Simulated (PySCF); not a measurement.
## C$_{4}$H$_{11}$GeP: one change and its effect

System: C$_{4}$H$_{11}$GeP.
Method of run A: GIAO PBE0/STO-3G NMR shielding, non-relativistic, gas phase (PySCF 2.14.0).

The geometry comes from this level: PBE0-D3(BJ)/def2-SVP. Text and figures count atoms from 1; the logs count them from 0 in places.

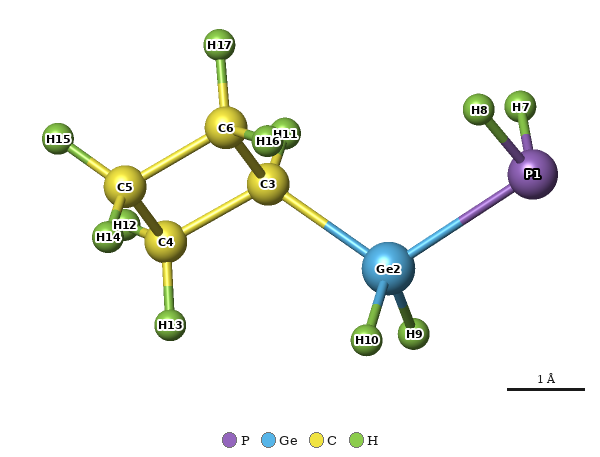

The structure as given in the input (ball-and-stick view, seen at a tilt; atoms are numbered from 1 in the order of the input). Sticks mark near contacts. Bond lengths as drawn: C–C 1.54 to 1.55 Å, C–Ge 1.96 Å, C–H 1.10 Å, Ge–H 1.54 to 1.55 Å, Ge–P 2.33 Å and H–P 1.43 Å.

## Input, run A
```
{"job": {"kind": "nmr", "xc": "PBE0", "basis": "STO-3G", "pop": true}, "charge": 0, "multiplicity": 1}
P      3.606089     0.369953     0.656603
Ge     1.495713    -0.464340     1.182410
C      0.222324    -0.336374    -0.299312
C     -1.255783    -0.661003     0.042992
C     -1.656766     0.780558    -0.336319
C     -0.191682     1.102391    -0.701678
H      3.691778    -0.375543    -0.559902
H      3.076291     1.527235     0.004971
H      1.666208    -1.928439     1.642798
H      0.955749     0.363495     2.370699
H      0.621043    -0.929561    -1.136411
H     -1.699114    -1.444480    -0.589395
H     -1.453910    -0.932895     1.091977
H     -2.059087     1.374796     0.496998
H     -2.364828     0.854816    -1.174439
H      0.263601     1.912105    -0.108684
H     -0.023162     1.338890    -1.762727
```

The first line tells a small driver script what to run in PySCF; the rest is the geometry in Å.

Hardware: 1 CPU thread, shared host.

## Output (run A)
```
coarse grid: 61744 points
cycle   1  E = -2547.0940683058  dE = -2.113e+00  |g| = 5.177e-01  |ddm| = 4.917e+00
cycle   2  E = -2547.1336661723  dE = -3.960e-02  |g| = 4.641e-01  |ddm| = 1.905e+00
cycle   3  E = -2547.2145589987  dE = -8.089e-02  |g| = 3.649e-02  |ddm| = 8.900e-01
cycle   4  E = -2547.2149894425  dE = -4.304e-04  |g| = 1.439e-02  |ddm| = 8.725e-02
cycle   5  E = -2547.2150712306  dE = -8.179e-05  |g| = 2.495e-03  |ddm| = 2.803e-02
cycle   6  E = -2547.2150740093  dE = -2.779e-06  |g| = 4.516e-04  |ddm| = 5.607e-03
final grid: 128888 points
cycle   7  E = -2547.2150305291  dE = -4.389e-09  |g| = 4.615e-04  |ddm| = 1.246e-03
cycle   8  E = -2547.2150305198  dE =  9.337e-09  |g| = 4.945e-04  |ddm| = 1.247e-03
cycle   9  E = -2547.2150305932  dE = -7.340e-08  |g| = 1.091e-05  |ddm| = 6.491e-04
cycle  10  E = -2547.2150305932  dE = -4.957e-11  |g| = 2.527e-06  |ddm| = 2.140e-05
converged SCF energy = -2547.2150305932

GIAO shielding tensors (ppm)
atom      isotropic    diamagn.    paramagn.     s11        s22        s33       span
  0 P      760.441     954.384    -193.943    707.464    746.952    826.908    119.444
  1 Ge    2122.906    2733.888    -610.982   2060.604   2112.648   2195.466    134.862
  2 C      216.702     246.874     -30.172    198.690    211.349    240.066     41.376
  3 C      202.951     248.326     -45.375    189.138    195.683    224.032     34.895
  4 C      205.897     248.529     -42.632    190.821    203.774    223.096     32.275
  5 C      203.417     248.822     -45.405    189.963    195.824    224.465     34.502
  6 H       32.748      32.310       0.438     27.005     30.341     40.896     13.891
  7 H       32.640      33.257      -0.617     26.400     31.498     40.021     13.621
  8 H       30.728      31.880      -1.153     23.872     26.194     42.116     18.244
  9 H       30.490      33.331      -2.841     23.732     26.741     40.998     17.266
 10 H       31.702      34.028      -2.326     25.350     30.835     38.920     13.570
 11 H       31.116      31.755      -0.639     26.818     27.305     39.224     12.406
 12 H       31.510      32.868      -1.358     26.185     30.342     38.003     11.818
 13 H       31.196      31.509      -0.314     26.542     28.141     38.904     12.361
 14 H       31.239      30.623       0.616     26.831     27.132     39.753     12.922
 15 H       31.637      33.927      -2.290     26.294     31.246     37.372     11.078
 16 H       31.215      32.427      -1.212     26.666     28.076     38.905     12.239
```

For run B the input was changed thus:
```diff
-"basis": "STO-3G"
+"basis": "def2-TZVP"
```

What does this change do to the results?

The total energy of run B is 18596.8 kcal/mol lower, which measures the change of settings and not a stability. The HOMO goes from −4.29 to −7.08 eV. The LUMO goes from 5.52 to 0.46 eV. The dipole moment goes from 0.73 to 1.79 D. Of all shieldings, the largest change is that of Ge2, by −629.7 ppm. The SCF takes 11 iterations against 10. The basis functions go from 58 to 275.

## Output (run B)
```
coarse grid: 61744 points
cycle   1  E = -2576.7914349594  dE = -2.239e-01  |g| = 7.058e-01  |ddm| = 3.115e+00
cycle   2  E = -2576.7549091280  dE =  3.653e-02  |g| = 8.650e-01  |ddm| = 1.001e+00
cycle   3  E = -2576.8497436140  dE = -9.483e-02  |g| = 6.638e-02  |ddm| = 6.342e-01
cycle   4  E = -2576.8506279057  dE = -8.843e-04  |g| = 3.168e-02  |ddm| = 9.048e-02
cycle   5  E = -2576.8508568283  dE = -2.289e-04  |g| = 6.944e-03  |ddm| = 3.303e-02
cycle   6  E = -2576.8508676931  dE = -1.086e-05  |g| = 2.000e-03  |ddm| = 9.159e-03
cycle   7  E = -2576.8508688511  dE = -1.158e-06  |g| = 2.696e-04  |ddm| = 2.406e-03
final grid: 128888 points
cycle   8  E = -2576.8508933254  dE = -2.167e-07  |g| = 3.190e-04  |ddm| = 1.040e-02
cycle   9  E = -2576.8508933127  dE =  1.272e-08  |g| = 4.004e-04  |ddm| = 7.952e-04
cycle  10  E = -2576.8508933503  dE = -3.760e-08  |g| = 2.973e-05  |ddm| = 2.888e-04
cycle  11  E = -2576.8508933505  dE = -1.696e-10  |g| = 1.514e-05  |ddm| = 4.918e-05
converged SCF energy = -2576.8508933505

GIAO shielding tensors (ppm)
atom      isotropic    diamagn.    paramagn.     s11        s22        s33       span
  0 P      584.101     965.814    -381.713    535.187    571.405    645.711    110.525
  1 Ge    1493.217    2760.565   -1267.348   1378.991   1479.320   1621.340    242.349
  2 C      162.148     241.457     -79.309    146.988    160.603    178.853     31.865
  3 C      160.703     244.836     -84.133    146.472    151.532    184.104     37.632
  4 C      167.227     244.420     -77.194    153.665    163.380    184.634     30.969
  5 C      161.987     245.302     -83.315    149.745    151.758    184.457     34.711
  6 H       30.175      30.378      -0.203     25.081     27.629     37.814     12.732
  7 H       29.844      30.666      -0.821     24.555     28.766     36.212     11.657
  8 H       27.029      28.845      -1.816     20.632     22.308     38.147     17.515
  9 H       27.191      29.431      -2.241     21.077     23.092     37.403     16.326
 10 H       29.346      31.423      -2.077     25.583     29.538     32.916      7.333
 11 H       28.975      30.180      -1.204     25.750     26.652     34.525      8.775
 12 H       29.438      30.833      -1.396     25.418     28.909     33.986      8.569
 13 H       29.306      29.917      -0.611     26.215     26.764     34.939      8.725
 14 H       29.301      29.667      -0.366     26.003     26.581     35.321      9.319
 15 H       29.465      31.650      -2.185     25.357     30.003     33.034      7.676
 16 H       29.024      30.671      -1.647     25.477     27.385     34.209      8.732
```

## The two runs side by side

```tsv
quantity	run A	run B
outcome	converged	converged
total energy (hartree)	−2547.215031	−2576.850893
HOMO (eV)	−4.29	−7.08
LUMO (eV)	5.52	0.46
dipole moment (D)	0.73	1.79
shielding of P1 (ppm)	760.4	584.1
shielding of Ge2 (ppm)	2122.9	1493.2
shielding of C3 (ppm)	216.7	162.1
shielding of C4 (ppm)	203.0	160.7
shielding of C5 (ppm)	205.9	167.2
shielding of C6 (ppm)	203.4	162.0
shielding of H9 (ppm)	30.7	27.0
SCF iterations	10	11
basis functions	58	275
wall time (shared host)	6.7 s	52 s
```

For both runs: Spin–orbit coupling is left out, which matters for the heavy atoms.
